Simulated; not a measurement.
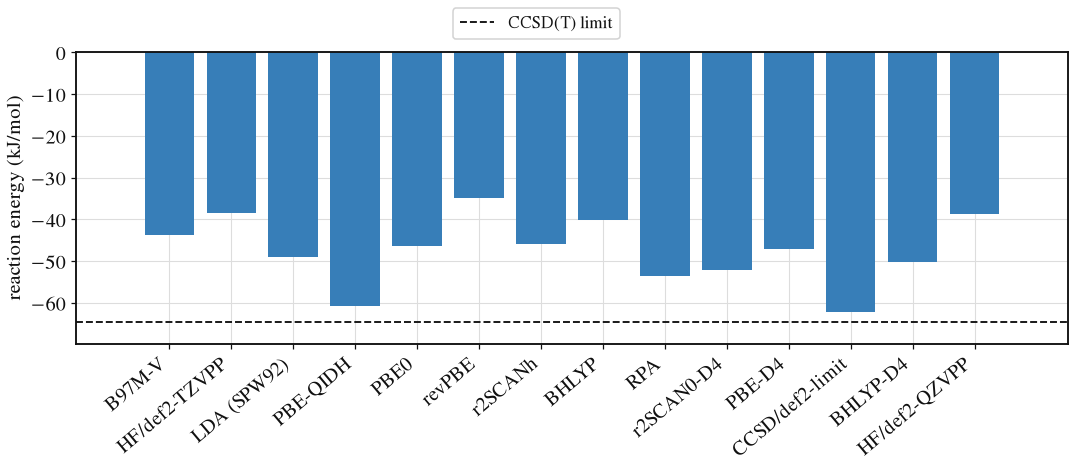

Electronic reaction energy of CH₂BFS (FC1BS1) + CH₄S (CS) → C₂H₅BS₂ (SCC1BS1) + HF (F) (SMILES in brackets) at several levels (functionals in def2-TZVPP unless a basis is named), isolated molecules at PBE0-D4 triple-zeta geometries, minima by their frequencies, no zero-point or thermal terms. The line is frozen-core CCSD(T) at the basis limit (MP2 extrapolated from triple and quadruple zeta, plus CCSD(T) less MP2 in a smaller set). PBE-QIDH and RPA hold a correlation term that converges slowly with the basis, so part of the distance to the limit is basis error. No dispersion term is added to PBE-QIDH, PBE0, revPBE, r2SCANh and BHLYP.

Question: What do zero-point energy and temperature add?

Answer: Zero-point change −2.8 kJ/mol; at 298.15 K and 1 bar the CCSD(T) limit plus thermal terms gives an enthalpy of reaction of −64.6 and a free energy of −56.8 kJ/mol (harmonic PBE0-D4 modes, ideal gas).

Question: Give the values.

Answer:
```
          level  kJ/mol  less CCSD(T) limit
         B97M-V   −43.8                20.7
  HF/def2-TZVPP   −38.6                26.0
    LDA (SPW92)   −48.9                15.7
       PBE-QIDH   −60.8                 3.7
           PBE0   −46.5                18.1
         revPBE   −35.0                29.6
        r2SCANh   −45.9                18.7
          BHLYP   −40.1                24.4
            RPA   −53.5                11.0
     r2SCAN0-D4   −52.0                12.5
         PBE-D4   −47.0                17.5
CCSD/def2-limit   −62.1                 2.5
       BHLYP-D4   −50.2                14.3
  HF/def2-QZVPP   −38.6                26.0
  CCSD(T) limit   −64.6                 0.0
```

Caveats: one conformer of each flexible molecule.
